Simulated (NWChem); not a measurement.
**Single-point calculation, with input and output: C2H6Cl2Si**

C2H6Cl2Si, computed with BLYP/6-31+G*, RKS, dispersion D3(0) (NWChem 7.3.0).

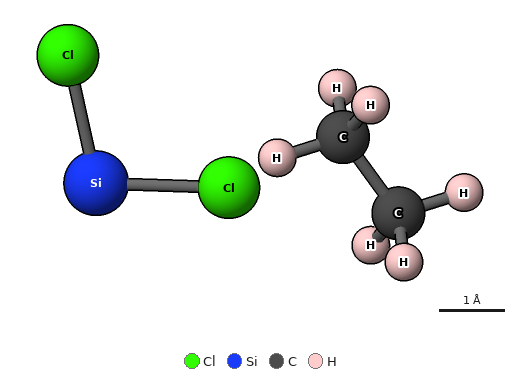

*The structure as given in the input (ball-and-stick view, seen at a tilt).*

Bond lengths as drawn: Cl–Si 2.08 Å, C–C 1.52 Å and C–H 1.09 Å.

**Input file**
```
start sp
title "C2H6Cl2Si"
memory 2200 mb
charge 0

geometry units angstrom noautosym nocenter noautoz
Cl       0.293800       1.603800       0.338000
Si      -0.770100      -0.010400      -0.422000
Cl       0.476300      -1.593400       0.084000
C        2.406440      -3.666890      -2.637480
C        2.621430      -2.269110      -2.084210
H        1.783480      -4.268170      -1.970870
H        1.912180      -3.638740      -3.611540
H        3.354270      -4.195140      -2.765780
H        3.244420      -1.667830      -2.750730
H        3.115580      -2.297350      -1.110110
H        1.673670      -1.740790      -1.956050
end

basis "ao basis" spherical bse
* library 6-31+G*
end

dft
xc becke88 lyp
disp vdw 3
grid fine
convergence energy 1e-08
maxiter 100
mulliken
noprint "final vectors analysis"
end

task dft energy
```

Hardware: 1 thread of Intel Xeon (Sapphire Rapids), 16 GiB of memory available, shared host.

Run as:
```bash
nwchem sp.nw > sp.out
```

**The program's output**
```
Northwest Computational Chemistry Package (NWChem) 7.3.0
             --------------------------------------------------------

           Job information
           ---------------

    nwchem branch   = 7.3.0
    use scalapack   = T
    input           = sp.nw
    prefix          = sp.
    data base       = ./sp.db
    status          = startup
    nproc           =        1

           Memory information
           ------------------

    heap     =     72089596 doubles =      550.0 Mbytes
    stack    =     72089601 doubles =      550.0 Mbytes
    global   =    144179200 doubles =     1100.0 Mbytes (distinct from heap & stack)
    total    =    288358397 doubles =     2200.0 Mbytes
    verify   = yes
    hardfail = no

           Directory information
           ---------------------

  0 permanent = .
  0 scratch   = .

                                NWChem Input Module
                                -------------------

                                     C2H6Cl2Si
                                     ---------

 Scaling coordinates for geometry "geometry" by  1.889725989
 (inverse scale =  0.529177249)

                             Geometry "geometry" -> ""
                             -------------------------

 Output coordinates in angstroms (scale by  1.889725989 to convert to a.u.)

  No.       Tag          Charge          X              Y              Z
 ---- ---------------- ---------- -------------- -------------- --------------
    1 Cl                  17.0000     0.29380000     1.60380000     0.33800000
    2 Si                  14.0000    -0.77010000    -0.01040000    -0.42200000
    3 Cl                  17.0000     0.47630000    -1.59340000     0.08400000
    4 C                    6.0000     2.40644000    -3.66689000    -2.63748000
    5 C                    6.0000     2.62143000    -2.26911000    -2.08421000
    6 H                    1.0000     1.78348000    -4.26817000    -1.97087000
    7 H                    1.0000     1.91218000    -3.63874000    -3.61154000
    8 H                    1.0000     3.35427000    -4.19514000    -2.76578000
    9 H                    1.0000     3.24442000    -1.66783000    -2.75073000
   10 H                    1.0000     3.11558000    -2.29735000    -1.11011000
   11 H                    1.0000     1.67367000    -1.74079000    -1.95605000

      Atomic Mass
      -----------

      Cl                34.968850
      Si                27.976930
      C                 12.000000
      H                  1.007825

 Effective nuclear repulsion energy (a.u.)     313.8441921358

            Nuclear Dipole moment (a.u.)
            ----------------------------
        X                 Y               Z
 ---------------- ---------------- ----------------
    89.8774845100  -100.8977995576   -77.9119285229

            XYZ format geometry
            -------------------
    11
 geometry
 Cl                    0.29380000     1.60380000     0.33800000
 Si                   -0.77010000    -0.01040000    -0.42200000
 Cl                    0.47630000    -1.59340000     0.08400000
 C                     2.40644000    -3.66689000    -2.63748000
 C                     2.62143000    -2.26911000    -2.08421000
 H                     1.78348000    -4.26817000    -1.97087000
 H                     1.91218000    -3.63874000    -3.61154000
 H                     3.35427000    -4.19514000    -2.76578000
 H                     3.24442000    -1.66783000    -2.75073000
 H                     3.11558000    -2.29735000    -1.11011000
 H                     1.67367000    -1.74079000    -1.95605000

 ==============================================================================
                                internuclear distances
 ------------------------------------------------------------------------------
       center one      |      center two      | atomic units |  angstroms
 ------------------------------------------------------------------------------
    2 Si               |   1 Cl               |     3.92550  |     2.07729
    3 Cl               |   2 Si               |     3.92565  |     2.07736
    5 C                |   4 C                |     2.86972  |     1.51859
    6 H                |   4 C                |     2.06490  |     1.09270
    7 H                |   4 C                |     2.06480  |     1.09265
    8 H                |   4 C                |     2.06481  |     1.09265
    9 H                |   5 C                |     2.06483  |     1.09266
   10 H                |   5 C                |     2.06478  |     1.09264
   11 H                |   5 C                |     2.06473  |     1.09261
 ------------------------------------------------------------------------------
                         number of included internuclear distances:          9
 ==============================================================================

 ==============================================================================
                                 internuclear angles
 ------------------------------------------------------------------------------
        center 1       |       center 2       |       center 3       |  degrees
 ------------------------------------------------------------------------------
    1 Cl               |   2 Si               |   3 Cl               |   101.29
    5 C                |   4 C                |   6 H                |   111.40
    5 C                |   4 C                |   7 H                |   111.41
    5 C                |   4 C                |   8 H                |   111.41
    6 H                |   4 C                |   7 H                |   107.47
    6 H                |   4 C                |   8 H                |   107.47
    7 H                |   4 C                |   8 H                |   107.47
    4 C                |   5 C                |   9 H                |   111.41
    4 C                |   5 C                |  10 H                |   111.41
    4 C                |   5 C                |  11 H                |   111.41
    9 H                |   5 C                |  10 H                |   107.47
    9 H                |   5 C                |  11 H                |   107.46
   10 H                |   5 C                |  11 H                |   107.47
 ------------------------------------------------------------------------------
                            number of included internuclear angles:         13
 ==============================================================================

 Summary of "ao basis" -> "" (spherical)
 ------------------------------------------------------------------------------
       Tag                 Description            Shells   Functions and Types
 ---------------- ------------------------------  ------  ---------------------
 *                          6-31+G*                   on all atoms

                                 NWChem DFT Module
                                 -----------------

                                     C2H6Cl2Si

                      Basis "ao basis" -> "ao basis" (spherical)
                      -----
  [basis functions not shown]

 Summary of "ao basis" -> "ao basis" (spherical)
 ------------------------------------------------------------------------------
       Tag                 Description            Shells   Functions and Types
 ---------------- ------------------------------  ------  ---------------------
 Cl                         6-31+G*                 10       22   5s4p1d
 Si                         6-31+G*                 10       22   5s4p1d
 C                          6-31+G*                  8       18   4s3p1d
 H                          6-31+G*                  2        2   2s

 Summary of "ao basis" -> "ao basis" (spherical)
 ------------------------------------------------------------------------------
       Tag                 Description            Shells   Functions and Types
 ---------------- ------------------------------  ------  ---------------------
 Cl                         6-31+G*                 10       22   5s4p1d
 Si                         6-31+G*                 10       22   5s4p1d
 C                          6-31+G*                  8       18   4s3p1d
 H                          6-31+G*                  2        2   2s

  Caching 1-el integrals
  itol2e modified to match energy
  convergence criterion.
  tol_rho modified to match energy
  convergence criterion.

            General Information
            -------------------
          SCF calculation type: DFT
          Wavefunction type:  closed shell.
          No. of atoms     :    11
          No. of electrons :    66
           Alpha electrons :    33
            Beta electrons :    33
          Charge           :     0
          Spin multiplicity:     1
          Use of symmetry is: off; symmetry adaption is: off
          Maximum number of iterations: 100
          AO basis - number of functions:   114
                     number of shells:    58
          Convergence on energy requested:  1.00D-08
          Convergence on density requested:  1.00D-05
          Convergence on gradient requested:  5.00D-04

              XC Information
              --------------
                    Becke 1988 Exchange Functional  1.000
              Lee-Yang-Parr Correlation Functional  1.000

             Grid Information
             ----------------
          Grid used for XC integration:  fine
          Radial quadrature: Mura-Knowles
          Angular quadrature: Lebedev.
          Tag              B.-S. Rad. Rad. Pts. Rad. Cut. Ang. Pts.
          ---              ---------- --------- --------- ---------
          Cl                  1.00      123          18.0       770
          Si                  1.10      123          16.0       770
          C                   0.70       70          17.0       590
          H                   0.35       60          18.0       590
          Grid pruning is: on
          Number of quadrature shells:   869
          Spatial weights used:  Erf1

          Convergence Information
          -----------------------
          Convergence aids based upon iterative change in
          total energy or number of iterations.
          Levelshifting, if invoked, occurs when the
          HOMO/LUMO gap drops below (HL_TOL):  1.00D-02
          DIIS, if invoked, will attempt to extrapolate
          using up to (NFOCK): 10 stored Fock matrices.

                    Damping( 0%)  Levelshifting(0.5)       DIIS
                  --------------- ------------------- ---------------
          dE  on:    start            ASAP                start
          dE off:    2 iters        100 iters           100 iters

      Screening Tolerance Information
      -------------------------------
          Density screening/tol_rho:  1.00D-11
          AO Gaussian exp screening on grid/accAOfunc:  18
          CD Gaussian exp screening on grid/accCDfunc:  20
          XC Gaussian exp screening on grid/accXCfunc:  20
          Schwarz screening/accCoul:  1.00D-09

      Dispersion Parameters
      ---------------------

             DFT-D3 Model
          s6 scale factor  :        1.000000000000
          s8 scale factor  :        1.682000000000
          sr6 scale factor :        1.094000000000
          sr8 scale factor :        1.000000000000
              vdW contrib  :       -0.007368919962

      Superposition of Atomic Density Guess
      -------------------------------------

 Sum of atomic energies:       -1286.03664449

      Non-variational initial energy
      ------------------------------

 Total energy =   -1287.864081
 1-e energy   =   -2399.277312
 2-e energy   =     797.569039
 HOMO         =      -0.269856
 LUMO         =      -0.047493

   Time after variat. SCF:      0.9

     ---------------------------------------------
      Total Density - Mulliken Population Analysis
     ---------------------------------------------

    Atom       Charge   Shell Charges
 -----------   ------   -------------------------------------------------------
    1 Cl  17    17.38   2.00  2.00  5.98  1.38  3.74  0.58  1.77 -0.07  0.00  0.01
    2 Si  14    13.22   2.00  2.00  5.97  1.20  0.86  0.79  0.17  0.11  0.02  0.10
    3 Cl  17    17.37   2.00  2.00  5.98  1.38  3.73  0.58  1.77 -0.07 -0.01  0.01
    4 C    6     6.85   2.00  0.72  2.07  0.70  1.20  0.12  0.02  0.03
    5 C    6     6.79   2.00  0.72  2.08  0.70  1.20  0.03  0.02  0.03
    6 H    1     0.73   0.47  0.26
    7 H    1     0.73   0.47  0.26
    8 H    1     0.73   0.47  0.26
    9 H    1     0.73   0.47  0.26
   10 H    1     0.72   0.47  0.25
   11 H    1     0.75   0.47  0.27
   Time prior to 1st pass:      0.9

 Grid_pts file          = ./sp.gridpts.0
 Record size in doubles =  12289        No. of grid_pts per rec  =   3070
 Max. records in memory =    241        Max. recs in file   = *********

           Memory utilization after 1st SCF pass:
           Heap Space remaining (MW):       35.57            35567348
          Stack Space remaining (MW):       72.09            72088708

   convergence    iter        energy       DeltaE   RMS-Dens  Diis-err    time
 ---------------- ----- ----------------- --------- --------- ---------  ------
 d= 0,ls=0.0,diis     1  -1289.5716308440 -1.60D+03  1.73D-02  6.74D-01     4.4
 d= 0,ls=0.0,diis     2  -1289.4169951936  1.55D-01  1.46D-02  1.36D+00     7.5
 d= 0,ls=0.0,diis     3  -1289.6371094816 -2.20D-01  3.96D-03  1.05D-01    10.6
 d= 0,ls=0.0,diis     4  -1289.6552295593 -1.81D-02  9.69D-04  6.90D-03    13.7
 d= 0,ls=0.0,diis     5  -1289.6562460407 -1.02D-03  2.83D-04  4.47D-04    17.2
  Resetting Diis
 d= 0,ls=0.0,diis     6  -1289.6562885342 -4.25D-05  1.35D-04  1.53D-04    20.6
 d= 0,ls=0.0,diis     7  -1289.6563141584 -2.56D-05  7.81D-05  6.14D-06    24.0
 d= 0,ls=0.0,diis     8  -1289.6563112147  2.94D-06  5.13D-05  2.22D-05    27.3
 d= 0,ls=0.0,diis     9  -1289.6563153001 -4.09D-06  4.67D-06  1.26D-07    30.8
 d= 0,ls=0.0,diis    10  -1289.6563153173 -1.72D-08  1.17D-06  1.68D-08    34.2
 d= 0,ls=0.0,diis    11  -1289.6563153199 -2.51D-09  2.24D-07  2.73D-10    37.6

         Total DFT energy =    -1289.656315319857
      One electron energy =    -2402.770124032022
           Coulomb energy =      889.722383771618
    Exchange-Corr. energy =      -90.445398275268
 Nuclear repulsion energy =      313.844192135777

    Dispersion correction =       -0.007368919962

 Numeric. integr. density =       66.000000995172

     Total iterative time =     36.7s

     ---------------------------------------------
      Total Density - Mulliken Population Analysis
     ---------------------------------------------

    Atom       Charge   Shell Charges
 -----------   ------   -------------------------------------------------------
    1 Cl  17    17.15   2.00  2.00  5.97  1.43  3.64  0.52  1.54 -0.03  0.06  0.02
    2 Si  14    13.70   2.00  2.00  5.95  1.33  1.34  0.67  0.15  0.13 -0.02  0.15
    3 Cl  17    17.14   2.00  2.00  5.97  1.43  3.64  0.52  1.54 -0.05  0.06  0.02
    4 C    6     6.63   2.00  0.67  2.14  0.65  0.94  0.15  0.04  0.03
    5 C    6     6.51   2.00  0.67  2.14  0.65  0.93  0.03  0.06  0.03
    6 H    1     0.81   0.54  0.27
    7 H    1     0.81   0.54  0.27
    8 H    1     0.81   0.54  0.27
    9 H    1     0.81   0.54  0.28
   10 H    1     0.80   0.54  0.27
   11 H    1     0.84   0.54  0.30

     -------------------------------------------
      Total Density - Lowdin Population Analysis
     -------------------------------------------

    Atom       Charge   Shell Charges
 -----------   ------   -------------------------------------------------------
    1 Cl  17    17.22   2.00  1.99  5.91  1.16  3.34  0.56  1.80  0.13  0.31  0.02
    2 Si  14    13.55   2.00  1.99  5.86  0.96  1.24  0.44  0.57  0.15  0.12  0.21
    3 Cl  17    17.22   2.00  1.99  5.91  1.16  3.34  0.56  1.78  0.13  0.33  0.02
    4 C    6     6.53   1.99  0.54  1.92  0.40  1.32  0.09  0.20  0.07
    5 C    6     6.55   1.99  0.54  1.93  0.40  1.32  0.09  0.21  0.07
    6 H    1     0.82   0.49  0.33
    7 H    1     0.82   0.49  0.33
    8 H    1     0.82   0.49  0.33
    9 H    1     0.83   0.49  0.33
   10 H    1     0.82   0.49  0.33
   11 H    1     0.82   0.50  0.33

 center of mass
 --------------
 x =   1.19502792 y =  -1.31591963 z =  -1.00400587

 moments of inertia (a.u.)
 ------------------
        1952.081140145417         625.747880929632         429.962487054236
         625.747880929632        1128.344539179243        -656.738413590963
         429.962487054236        -656.738413590963        2036.250897613947

     Multipole analysis of the density
     ---------------------------------

     L   x y z        total         alpha         beta         nuclear
     -   - - -        -----         -----         ----         -------
     0   0 0 0     -0.000000    -33.000000    -33.000000     66.000000

     1   1 0 0     -0.375725    -45.126605    -45.126605     89.877485
     1   0 1 0     -0.025263     50.436268     50.436268   -100.897800
     1   0 0 1     -0.195008     38.858460     38.858460    -77.911929

     2   2 0 0    -40.149112   -253.491001   -253.491001    466.832890
     2   1 1 0      0.036940    245.597378    245.597378   -491.157817
     2   1 0 1     -0.625768    176.990893    176.990893   -354.607553
     2   0 2 0    -42.677531   -483.089098   -483.089098    923.500666
     2   0 1 1     -0.602230   -245.106213   -245.106213    489.610196
     2   0 0 2    -39.436160   -215.338749   -215.338749    391.241337

 Task  times  cpu:       37.6s     wall:       37.6s
 Total times  cpu:       37.6s     wall:       37.6s
```

**Summary**

```tsv
quantity	value
outcome	converged
total energy	−1289.656315 hartree
dispersion energy	−0.007369 hartree
basis functions	114
dipole moment	1.08 D
wall time	38 s
peak memory	0.13 GiB
```
